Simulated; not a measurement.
# LuPt: from a guess to a relaxed structure

The task: take a trial cell of LuPt to zero force and stress.

Method: DFT PBE, scalar-relativistic, plane waves, PAW.

2 further runs of the same task are left out: 1 that didn't finish, 1 set aside as unsound or not needed.

**1. Starting point**

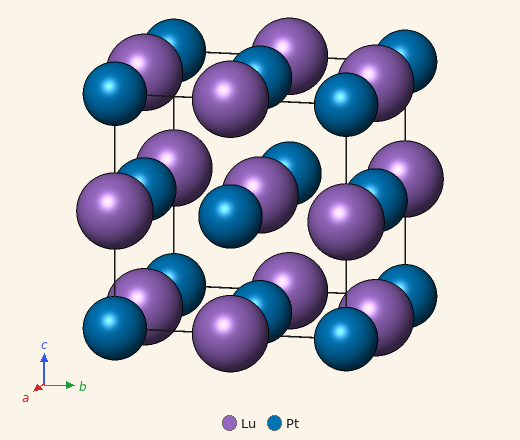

The starting structure, seen slightly off an axis (lutetium purple, platinum blue). Atoms on the faces are drawn again on the opposite ones. The cell drawn here is the conventional one.

Coordinates:

```
CELL_PARAMETERS angstrom
0.00000 2.80881 2.80881
2.80881 0.00000 2.80881
2.80881 2.80881 0.00000
ATOMIC_POSITIONS crystal
Lu 0.50000 0.50000 0.50000
Pt 0.00000 0.00000 0.00000
```

Recipe of the guess: random cell by space group and Wyckoff sites (Fm-3m, No. 225). The dimensions are guesses.

**2. A first look at the guess**

File input.yaml:

```yaml
crystal:
  lattice:
    - [0.0, 2.80880886, 2.80880886]
    - [2.80880886, 0.0, 2.80880886]
    - [2.80880886, 2.80880886, 0.0]
  atoms:
    - { symbol: Lu, position: [0.5, 0.5, 0.5] }
    - { symbol: Pt, position: [0.0, 0.0, 0.0] }
basis:
  ecutwfc: 420
kpoints:
  mp_grid: { grid: [6, 6, 6] }
hamiltonian:
  xc: pbe
scf:
  occupations: { method: gaussian, width: 0.1 }
  lower_state_search: "off"
output:
  forces: true
  stress: true
  eigenvalues: true
```

Command:

```console
$ dft run input.yaml --threads 1 --pin off --max-ram 2560MiB --backend cpu --events-out ev --progress --plain --runs-dir out
```

Output, cut to the lines that bear on the results:

```text
Warning: RAYON_NUM_THREADS=1 ignored (pool sized by the plan → 1); use --threads N
[...]
Pseudopotentials: kind: paw
Pseudopotential: Lu, paw, valence charge 25, recommended cutoff 420 eV (normal), Lu.paw
Pseudopotential: Pt, paw, valence charge 18, recommended cutoff 420 eV (normal), Pt.paw
Functional definition: PBE
[...]
Crystal: 2 atoms, lattice volume = 44.320 Å³
Basis set: ecut = 420 eV, 893 PW (Γ), exchange–correlation on 54×54×54 points (8 copies of the dense FFT grid, shifted against one another)
Bands: 26, of which v1, the nominal top of the filled ones, is band 22 counted from 1 (21 counted from 0)
Symmetry: 48 space group operations
Space group: Fm-3m (ITA 225), of the structure as read, at distance tolerance 3.5e-5 Å
k-points: 16 of 216
[...]
SCF iter   1: F=—  HF=-27257.548930 eV  |F-HF|=—  |Δ(HF+E_count)|=         —  Δρ=2.47e-3  dr2=4.67e-3  ethr=1.77e-3  ⟨swp⟩=5.2  Hψ=2072  notcnv=0
[...]
SCF iter   6: F=-27257.547334 eV  HF=-27257.547334 eV  |F-HF|=9.75e-10  |Δ(HF+E_count)|=   4.21e-8  Δρ=1.81e-5  dr2=6.11e-8  ethr=2.33e-10  ⟨swp⟩=9.8  Hψ=2577  notcnv=0
[...]
SCF converged after 6 iterations
Free energy (F): -27257.547334 eV
[...]
E sigma→0 (E₀):  -27257.542598 eV
Entropy (-TS):   -0.009471 eV (-4.735 meV/atom)
Fermi energy:    16.546796 eV
[...]
--- Forces (eV/Å), atoms counted from 1 ---
  atom   1  Lu     0.00000000    -0.00000000     0.00000000
  atom   2  Pt    -0.00000000     0.00000000    -0.00000000
[...]
--- Stress (GPa, compression-positive) ---
        2.712567       0.000000      -0.000000
        0.000000       2.712567       0.000000
        0.000000      -0.000000       2.712567
  P = ⅓ Tr σ = 2.7126 GPa (27.126 kbar)
--- Band table (eV; the first three rows and the last of 16) ---
  k-point 0: bands = ["-81.4487", "-39.2504", "-35.7038", "-35.7038", "-35.7038", "-9.9122", "-9.9122", "-9.9122", "9.3938", "11.9821", "11.9885", "11.9885", "11.9885", "12.0277", "12.0277", "12.0277", "12.6214", "12.6214", "12.9179", "12.9179", "12.9179", "21.1458", "21.1458", "21.1458", [...]
[...]
```

Wall time 1.4 s (1 thread of Arm Neoverse V1, shared host); peak memory 0.3 GiB.

The probe gives pressure 2.7 GPa, largest force 0.00 eV/Å, gap on this mesh none (metal). A guess like this is first relaxed loosely on the coarse mesh.

**3. Rough relaxation on the coarse mesh**

Changes to input.yaml since step 2:

```diff
@@ -21 +21,6 @@
   eigenvalues: true
+relax:
+  adjacent_minimum: "off"
+  f_tol: 0.04
+  max_steps: 70
+  cell: { stress_tol: 0.4 }
```

Command:

```console
$ dft run input.yaml --threads 1 --pin off --max-ram 2560MiB --backend cpu --events-out ev --progress --plain --runs-dir out
```

Output:

```text
Warning: RAYON_NUM_THREADS=1 ignored (pool sized by the plan → 1); use --threads N
Engine: dft, aarch64-unknown-linux-gnu
Pseudopotentials: kind: paw
Pseudopotential: Lu, paw, valence charge 25, recommended cutoff 420 eV (normal), Lu.paw
Pseudopotential: Pt, paw, valence charge 18, recommended cutoff 420 eV (normal), Pt.paw
Functional definition: PBE
  parameter kappa = 0.804
  parameter beta = 0.06672455060314922
  exchange = pbe_x(kappa = kappa, mu = beta*pi^2/3)
  correlation = pbe_c(beta = beta)
Crystal: 2 atoms, lattice volume = 44.320 Å³
Basis set: ecut = 420 eV, 893 PW (Γ), exchange–correlation on 54×54×54 points (8 copies of the dense FFT grid, shifted against one another)
Bands: 26, of which v1, the nominal top of the filled ones, is band 22 counted from 1 (21 counted from 0)
Symmetry: 48 space group operations
Space group: Fm-3m (ITA 225), of the structure as read, at distance tolerance 3.5e-5 Å
k-points: 16 of 216
Non-local potential: Lu, projectors of the file, l = 0: 3, l = 1: 2, l = 2: 2, l = 3: 3
Non-local potential: Pt, projectors of the file, l = 0: 3, l = 1: 2, l = 2: 2, l = 3: 1
PAW form: soft (Blöchl's): semilocal exchange-correlation on the pseudo side does not see the compensation charge
PAW one-centre angular grid: Lu, 590 points (default); XC on 64 Gauss nodes
PAW one-centre angular grid: Pt, 590 points (default); XC on 64 Gauss nodes
Initial density: superposition of atomic densities (neutral atoms: chi_scale 0, normalization atom), corrected by the library's trained network
Initial wavefunctions: pseudopotential atomic-orbital guess
Functional: x = pbe(κ = 0.804, μ = 0.2195149727645171), c = pbe(β = 0.06672455060314922)
SCF iter   1: F=—  HF=-27257.548930 eV  |F-HF|=—  |Δ(HF+E_count)|=         —  Δρ=2.47e-3  dr2=4.67e-3  ethr=1.77e-3  ⟨swp⟩=5.2  Hψ=2072  notcnv=0
preconditioner: auto → none  [insulator: Δε(μ)=0.112 eV  Ē_g=11.304 eV  σ=0.100 eV  W_gap=0.54  n_scr=14 (ndim 8)  ℏωp=32.0 eV  f_vac=0.000  D(μ)=1.94/eV (n_scr^D=14)  ε∞_Penn≈9.0]
SCF iter   2: F=—  HF=-27257.547373 eV  |F-HF|=—  |Δ(HF+E_count)|=   1.56e-3  Δρ=8.17e-4  dr2=4.35e-4  ethr=1.09e-5  ⟨swp⟩=2.5  Hψ=929  notcnv=0
SCF iter   3: F=—  HF=-27257.547398 eV  |F-HF|=—  |Δ(HF+E_count)|=   2.54e-5  Δρ=5.26e-4  dr2=6.80e-5  ethr=1.01e-6  ⟨swp⟩=3.1  Hψ=916  notcnv=0
SCF iter   4: F=—  HF=-27257.547335 eV  |F-HF|=—  |Δ(HF+E_count)|=   6.31e-5  Δρ=1.53e-4  dr2=8.82e-6  ethr=1.58e-7  ⟨swp⟩=3.0  Hψ=865  notcnv=0
SCF iter   5: F=—  HF=-27257.547334 eV  |F-HF|=—  |Δ(HF+E_count)|=   1.24e-6  Δρ=4.40e-5  dr2=6.21e-7  ethr=2.05e-8  ⟨swp⟩=2.8  Hψ=908  notcnv=0
SCF iter   6: F=-27257.547334 eV  HF=-27257.547334 eV  |F-HF|=9.75e-10  |Δ(HF+E_count)|=   4.21e-8  Δρ=1.81e-5  dr2=6.11e-8  ethr=2.33e-10  ⟨swp⟩=9.8  Hψ=2577  notcnv=0
SCF 1 converged in 6 iterations: F = -27257.547334 eV  dr2 = 6.11e-8
relax step   1: F+E_penalty+E_count = -27257.54733363 eV  Δ(F+E_penalty+E_count) = +0.000e0 eV  max|allowed force component| = 7.560e-29 eV/Å  Δτ_max = 0.0000 Å  P = +2.713 GPa  Ω = 44.320 Å³  (6 SCF iters, dr2 threshold 1.00e-7 eV, accepted)
Crystal: 2 atoms, lattice volume = 47.518 Å³
Basis set: ecut = 420 eV, 941 PW (Γ), exchange–correlation on 54×54×54 points (8 copies of the dense FFT grid, shifted against one another)
Initial density: handed on by an earlier stage of this run
Initial wavefunctions: those handed on with the density
iter 1 solved again at ethr=3.25e-4 eV; its pass at ethr=3.10e-3 eV (dr2=1.40e-1 eV) is discarded
SCF iter   1: F=—  HF=-27257.562945 eV  |F-HF|=—  |Δ(HF+E_count)|=         —  Δρ=1.23e-2  dr2=1.42e-1  ethr=3.25e-4  ⟨swp⟩=2.0  Hψ=2934  notcnv=0
preconditioner: auto → none  [insulator: Δε(μ)=0.123 eV  Ē_g=11.131 eV  σ=0.100 eV  W_gap=0.61  n_scr=14 (ndim 8)  ℏωp=30.9 eV  f_vac=0.000  D(μ)=1.92/eV (n_scr^D=14)  ε∞_Penn≈8.7]
SCF iter   2: F=—  HF=-27257.533597 eV  |F-HF|=—  |Δ(HF+E_count)|=   2.93e-2  Δρ=3.31e-3  dr2=8.28e-3  ethr=3.25e-4  ⟨swp⟩=2.4  Hψ=605  notcnv=0
SCF iter   3: F=—  HF=-27257.531470 eV  |F-HF|=—  |Δ(HF+E_count)|=   2.13e-3  Δρ=9.51e-4  dr2=2.91e-4  ethr=1.93e-5  ⟨swp⟩=2.1  Hψ=790  notcnv=0
SCF iter   4: F=—  HF=-27257.531497 eV  |F-HF|=—  |Δ(HF+E_count)|=   2.67e-5  Δρ=3.45e-4  dr2=3.13e-5  ethr=6.76e-7  ⟨swp⟩=3.3  Hψ=966  notcnv=0  defer=3
SCF iter   5: F=—  HF=-27257.531507 eV  |F-HF|=—  |Δ(HF+E_count)|=   9.45e-6  Δρ=1.40e-4  dr2=7.64e-6  ethr=7.29e-8  ⟨swp⟩=3.1  Hψ=944  notcnv=0
SCF iter   6: F=—  HF=-27257.531493 eV  |F-HF|=—  |Δ(HF+E_count)|=   1.34e-5  Δρ=3.95e-5  dr2=4.47e-7  ethr=1.78e-8  ⟨swp⟩=3.1  Hψ=958  notcnv=0
SCF iter   7: F=-27257.531493 eV  HF=-27257.531493 eV  |F-HF|=1.64e-8  |Δ(HF+E_count)|=   5.23e-8  Δρ=7.02e-6  dr2=1.86e-8  ethr=4.65e-10  ⟨swp⟩=10.5  Hψ=2606  notcnv=0
SCF 2 converged in 7 iterations: F = -27257.531493 eV  dr2 = 1.86e-8
relax step   2: F+E_penalty+E_count = -27257.53149319 eV  Δ(F+E_penalty+E_count) = +1.584e-2 eV  max|allowed force component| = 3.261e-29 eV/Å  Δτ_max = 0.0000 Å  P = -3.769 GPa  Ω = 47.518 Å³  energy of the carried Pulay correction = -1.248e-3 eV  (7 SCF iters, dr2 threshold 2.00e-7 eV, rejected (line search))
Crystal: 2 atoms, lattice volume = 45.604 Å³
iter 1 solved again at ethr=1.11e-4 eV; its pass at ethr=3.10e-3 eV (dr2=4.79e-2 eV) is discarded
SCF iter   1: F=—  HF=-27257.566938 eV  |F-HF|=—  |Δ(HF+E_count)|=         —  Δρ=7.39e-3  dr2=4.79e-2  ethr=1.11e-4  ⟨swp⟩=2.0  Hψ=2719  notcnv=0
preconditioner: auto → none  [insulator: Δε(μ)=0.104 eV  Ē_g=11.274 eV  σ=0.100 eV  W_gap=0.51  n_scr=14 (ndim 8)  ℏωp=31.6 eV  f_vac=0.000  D(μ)=2.02/eV (n_scr^D=14)  ε∞_Penn≈8.9]
SCF iter   2: F=—  HF=-27257.557341 eV  |F-HF|=—  |Δ(HF+E_count)|=   9.60e-3  Δρ=2.23e-3  dr2=4.09e-3  ethr=1.11e-4  ⟨swp⟩=1.9  Hψ=489  notcnv=0
SCF iter   3: F=—  HF=-27257.556645 eV  |F-HF|=—  |Δ(HF+E_count)|=   6.96e-4  Δρ=5.38e-4  dr2=6.72e-5  ethr=9.51e-6  ⟨swp⟩=2.0  Hψ=690  notcnv=0
SCF iter   4: F=—  HF=-27257.556670 eV  |F-HF|=—  |Δ(HF+E_count)|=   2.47e-5  Δρ=3.30e-4  dr2=2.96e-5  ethr=1.56e-7  ⟨swp⟩=3.1  Hψ=1031  notcnv=0
SCF iter   5: F=—  HF=-27257.556671 eV  |F-HF|=—  |Δ(HF+E_count)|=   6.69e-7  Δρ=1.21e-4  dr2=6.15e-6  ethr=6.89e-8  ⟨swp⟩=3.0  Hψ=902  notcnv=0
SCF iter   6: F=—  HF=-27257.556652 eV  |F-HF|=—  |Δ(HF+E_count)|=   1.82e-5  Δρ=3.02e-5  dr2=3.83e-7  ethr=1.43e-8  ⟨swp⟩=3.1  Hψ=936  notcnv=0
SCF iter   7: F=—  HF=-27257.556652 eV  |F-HF|=—  |Δ(HF+E_count)|=   6.61e-7  Δρ=8.27e-6  dr2=2.98e-8  ethr=8.91e-10  ⟨swp⟩=3.1  Hψ=957  notcnv=0
SCF iter   8: F=—  HF=-27257.556652 eV  |F-HF|=—  |Δ(HF+E_count)|=   2.12e-8  Δρ=1.18e-6  dr2=5.15e-10  ethr=2.98e-12  ⟨swp⟩=8.4  Hψ=3209  notcnv=0
SCF iter   9: F=-27257.556652 eV  HF=-27257.556652 eV  |F-HF|=5.09e-11  |Δ(HF+E_count)|=  3.49e-10  Δρ=3.70e-7  dr2=5.76e-11  ethr=1.20e-12  ⟨swp⟩=5.5  Hψ=1866  notcnv=0
SCF 3 converged in 9 iterations: F = -27257.556652 eV  dr2 = 5.76e-11
relax step   3: F+E_penalty+E_count = -27257.55665177 eV  Δ(F+E_penalty+E_count) = -9.318e-3 eV  max|allowed force component| = 2.038e-29 eV/Å  Δτ_max = 0.0000 Å  P = -0.187 GPa  Ω = 45.604 Å³  energy of the carried Pulay correction = -5.120e-4 eV  (9 SCF iters, accepted)
Initial wavefunctions: pseudopotential atomic-orbital guess (no wavefunctions were taken with the density)
iter 1 solved again at ethr=9.25e-9 eV; its pass at ethr=3.10e-3 eV (dr2=3.98e-6 eV) is discarded
SCF iter   1: F=—  HF=-27257.557107 eV  |F-HF|=—  |Δ(HF+E_count)|=         —  Δρ=1.29e-4  dr2=3.59e-7  ethr=9.25e-9  ⟨swp⟩=5.2  Hψ=4003  notcnv=0
preconditioner: auto → none  [insulator: Δε(μ)=0.125 eV  Ē_g=11.250 eV  σ=0.100 eV  W_gap=0.59  n_scr=14 (ndim 8)  ℏωp=31.6 eV  f_vac=0.000  D(μ)=1.91/eV (n_scr^D=14)  ε∞_Penn≈8.9]
SCF iter   2: F=—  HF=-27257.557141 eV  |F-HF|=—  |Δ(HF+E_count)|=   3.45e-5  Δρ=6.62e-5  dr2=1.78e-7  ethr=8.35e-10  ⟨swp⟩=3.1  Hψ=881  notcnv=0
SCF iter   3: F=—  HF=-27257.557147 eV  |F-HF|=—  |Δ(HF+E_count)|=   6.09e-6  Δρ=4.04e-5  dr2=3.18e-8  ethr=4.14e-10  ⟨swp⟩=3.0  Hψ=843  notcnv=0
SCF iter   4: F=—  HF=-27257.557151 eV  |F-HF|=—  |Δ(HF+E_count)|=   3.24e-6  Δρ=1.82e-5  dr2=6.11e-9  ethr=7.39e-11  ⟨swp⟩=2.3  Hψ=780  notcnv=0
iter 5 did not close the SCF: its close was put off for the readings that it lacked (scf_convergence_deferred on its scf_iter line)
SCF iter   5: F=-27257.557152 eV  HF=-27257.557151 eV  |F-HF|=5.82e-8  |Δ(HF+E_count)|=   7.79e-7  Δρ=4.81e-6  dr2=4.27e-10  ethr=1.42e-11  ⟨swp⟩=2.0  Hψ=719  notcnv=0
SCF iter   6: F=-27257.557152 eV  HF=-27257.557152 eV  |F-HF|=1.26e-9  |Δ(HF+E_count)|=   5.70e-8  Δρ=7.13e-7  dr2=1.00e-11  ethr=1.00e-12  ⟨swp⟩=4.1  Hψ=2173  notcnv=0
SCF 4 converged in 6 iterations: F = -27257.557152 eV  dr2 = 1.00e-11
relax step   4: F+E_penalty+E_count = -27257.55715152 eV  Δ(F+E_penalty+E_count) = -4.997e-4 eV  max|allowed force component| = 4.431e-29 eV/Å  Δτ_max = 0.0000 Å  P = -0.187 GPa  Ω = 45.604 Å³  stress off target by 1.87e-1 GPa  SCF on the basis re-selected at this cell (its energy is not comparable with the rows above)  (6 SCF iters)
basis re-selected at this cell: Δ(F+E_penalty+E_count) = -4.997e-4 eV, ΔP = +0.000 GPa vs the last step (what re-selecting the basis moved, of the pressure what is left beyond the Pulay correction that the steps carried, after the strain that the cell walked since its last selection, with what the two solves' SCF thresholds leave and, on support functions, any second-order correction that the steps lacked; it is no measure of the basis error at this ecutwfc). This SCF's stress stands 1.87e-1 GPa from its target on what of the cell is left free (relax.cell.stress_tol is 4.00e-1 GPa) and its largest allowed force component is 4.43e-29 eV/Å (relax.f_tol is 4.00e-2 eV/Å): within both
SCF converged after 6 iterations
Free energy (F): -27257.557152 eV
Harris-Foulkes:  -27257.557152 eV  (|F-HF|=1.26e-9)
Internal energy: -27257.547603 eV  (E = F + TS)
E sigma→0 (E₀):  -27257.552377 eV
Entropy (-TS):   -0.009548 eV (-4.774 meV/atom)
Fermi energy:    15.980897 eV
--- Per-component energies (eV) ---
  E_band       = -196.203448
  E_kinetic    = 1059.150032
  E_local      = -8498.101593  (includes V_loc(G=0)·N_el)
  E_nonlocal   = 777.031704
  E_hartree    = 3483.712972
  E_xc         = -481.026726
  E_vxc        = -562.377278  (∫ρ·V_xc dr)
  E_paw        = -16829.589389  (= ΣΔE_a)
  E_vpaw       = 60.667513  (= ΣTr[D̂ρ^β])
  E_aug_tail   = 0.000238  (compensation charges beyond the density's cutoff)
  E_ewald      = -6768.724841
  E_smearing   = -0.009548  (= −TS)
  E_closure    = -0.000000  (closes the sum)
  Σ components = -27257.557152   (vs F -27257.557152, Δ=0.00e0)
--- Forces (eV/Å), atoms counted from 1 ---
  atom   1  Lu     0.00000000     0.00000000    -0.00000000
  atom   2  Pt    -0.00000000     0.00000000    -0.00000000
  max |Σ_I F_I| component: 9.16e-29 eV/Å
--- Stress (GPa, compression-positive) ---
       -0.186667      -0.000000      -0.000000
       -0.000000      -0.186667      -0.000000
       -0.000000      -0.000000      -0.186667
  P = ⅓ Tr σ = -0.1867 GPa (-1.867 kbar)
--- Band table (eV; the first three rows and the last of 16) ---
  k-point 0: bands = ["-81.9419", "-39.8933", "-36.1927", "-36.1927", "-36.1927", "-10.5464", "-10.5464", "-10.5464", "8.9666", "11.3466", "11.3525", "11.3525", "11.3525", "11.3883", "11.3883", "11.3883", "12.1927", "12.1927", "12.4883", "12.4883", "12.4883", "20.4697", "20.4697", "20.4697", "22.6569", "22.6569"]
  k-point 1: bands = ["-81.9419", "-39.8934", "-36.1928", "-36.1928", "-36.1924", "-10.5797", "-10.5552", "-10.5552", "9.5108", "11.3295", "11.3295", "11.3324", "11.3537", "11.3593", "11.3593", "11.3887", "12.4403", "12.4403", "12.5207", "12.7252", "12.7252", "19.2947", "19.9783", "19.9783", "21.2388", "21.2388"]
  k-point 2: bands = ["-81.9418", "-39.8935", "-36.1931", "-36.1931", "-36.1917", "-10.6451", "-10.5728", "-10.5728", "10.9604", "11.3011", "11.3011", "11.3044", "11.3209", "11.3209", "11.3771", "11.3896", "12.6887", "12.9528", "12.9528", "13.3286", "13.3286", "16.7806", "18.2507", "18.2507", "20.6484", "20.6484"]
  k-point 15: bands = ["-81.9418", "-39.8899", "-36.1967", "-36.1954", "-36.1930", "-10.6313", "-10.6023", "-10.6016", "11.3110", "11.3210", "11.3391", "11.3507", "11.3639", "11.3674", "11.3795", "12.1331", "12.1473", "12.9070", "13.1927", "13.2388", "13.8922", "16.6102", "17.8143", "18.1609", "21.2013", "21.2104"]
--- Relaxed structure (3 steps of the walk, 2 accepted, 1 SCFs on fresh bases) ---
  F+E_penalty+E_count = -27257.55715152 eV   max|allowed force component| = 4.431e-29 eV/Å   (the final SCF, on the basis selected at the relaxed cell)
  cell:  # Å, volume = 45.6042 Å³
    - [3.0572232197373543e-34, 2.835686961718926, 2.835686961718926]
    - [2.835686961718926, 3.057223219737354e-34, 2.835686961718926]
    - [2.835686961718926, 2.835686961718926, 8.152595252632943e-34]
  atoms:
    - { symbol: Lu, position: [0.5, 0.5, 0.5] }
    - { symbol: Pt, position: [8.444823789290597e-47, -7.795221959345166e-47, -8.834584887257854e-47] }
```

It took 7 s on 1 thread of Arm Neoverse V1, shared host; peak memory 0.32 GiB.

Step by step:

```
step  E - E(step 1) (eV/cell)  largest force component (eV/Å)  pressure (GPa)  volume (Å³)
   1                   0.0000                          0.0000            2.71        44.32
   2                   0.0158                          0.0000           -3.77        47.52
   3                  -0.0093                          0.0000           -0.19        45.60
   4                  -0.0098                          0.0000           -0.19        45.60
```

Step 1 is the start. Step 4 repeats the geometry before it on a plane-wave basis chosen anew for that cell, so its energy need not be comparable with the rows above. Step 2 was tried and not accepted.

Lengths and angles in the start's conventional setting:

|  | before | after | change |
| --- | --- | --- | --- |
| a (Å) | 5.618 | 5.671 | +1.0 % |
| b (Å) | 5.618 | 5.671 | +1.0 % |
| c (Å) | 5.618 | 5.671 | +1.0 % |
| volume (Å³/atom) | 22.16 | 22.80 | +2.9 % |
| shortest distance (Å) | 2.809 | 2.836 | +1.0 % |
| space group (0.01 Å) | Fm-3m | Fm-3m | same |

Forces and stress were held to the start's 48 operations: a distortion of lower symmetry was not tested.

(Continued in part 2 of 2.)
